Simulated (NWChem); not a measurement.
# Energy and gradient calculation, with input and output: CH₃BrOSi

- system: CH₃BrOSi
- method: HF/STO-3G, RHF (NWChem 7.3.0)

The geometry comes from this level: PBE0-D4/def2-TZVP.

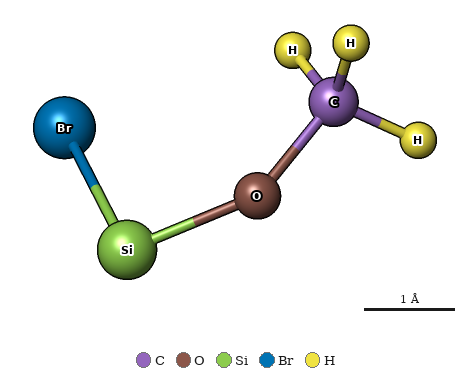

*The input geometry (ball-and-stick view, seen at a tilt).*

## Input file
```python
from ase.io import read
from ase.calculators.nwchem import NWChem

mol = read('mymol.xyz')

calc = NWChem(
    label='mymol',
    theory='scf',
    memory='2200 mb',
    basis='STO-3G',
    basispar='spherical bse',
    scf={'nopen': '0', 'rhf': None, 'thresh': '1e-08', 'maxiter': '80', 'print': 'low'},
)
mol.calc = calc

forces = mol.get_forces()
print(f"energy = {mol.get_potential_energy():.6f} eV")
print("forces (eV/A):")
for s, f in zip(mol.symbols, forces):
    print(f"{s:2s} {f[0]:10.5f} {f[1]:10.5f} {f[2]:10.5f}")
```

## File mymol.xyz
```
7
CH3BrOSi
C     -0.028500     0.839700    -0.188700
O      0.687800    -0.287000    -0.649700
Si     0.777700    -1.873600    -0.330500
Br    -0.753900    -2.160200     1.357700
H      0.683600     1.585500     0.168600
H     -0.594400     1.260500    -1.021500
H     -0.711200     0.567100     0.618500
```

## File mymol.nwi
```
title "mymol"

permanent_dir mymol

scratch_dir mymol

start mymol

geometry units angstrom nocenter noautosym noautoz
  C  -2.8500000000000001e-02 8.3970000000000000e-01 -1.8870000000000001e-01
  O  6.8779999999999997e-01 -2.8699999999999998e-01 -6.4970000000000006e-01
  Si 7.7769999999999995e-01 -1.8735999999999999e+00 -3.3050000000000002e-01
  Br -7.5390000000000001e-01 -2.1602000000000001e+00 1.3576999999999999e+00
  H  6.8359999999999999e-01 1.5854999999999999e+00 1.6860000000000000e-01
  H  -5.9440000000000004e-01 1.2605000000000000e+00 -1.0215000000000001e+00
  H  -7.1120000000000005e-01 5.6710000000000005e-01 6.1850000000000005e-01
end

memory 2200 mb

basis spherical bse noprint
   * library STO-3G
end

scf
  nopen 0
  rhf
  thresh 1e-08
  maxiter 80
  print low
end

task scf gradient
```

Launch command:
```bash
export ASE_NWCHEM_COMMAND="nwchem PREFIX.nwi > PREFIX.nwo"
python run.py
```

## Log
```
energy = -80091.421945 eV
forces (eV/A):
C     0.10927   -0.71178    0.07215
O     0.35630   -0.68155   -0.19607
Si   -0.41760    0.33321    0.35234
Br    0.41513    0.36201   -0.53088
H    -0.06556    0.24914    0.12845
H    -0.18918    0.22158    0.01296
H    -0.20836    0.22739    0.16100
```

## Summary

```tsv
quantity	value
outcome	converged
total energy	−2943.305493 hartree
basis functions	40
largest force	0.794 eV/Å
hardware	1 thread of Intel Xeon (Sapphire Rapids), 16 GiB of memory available, shared host
wall time	4.8 s
peak memory	0.099 GiB
```
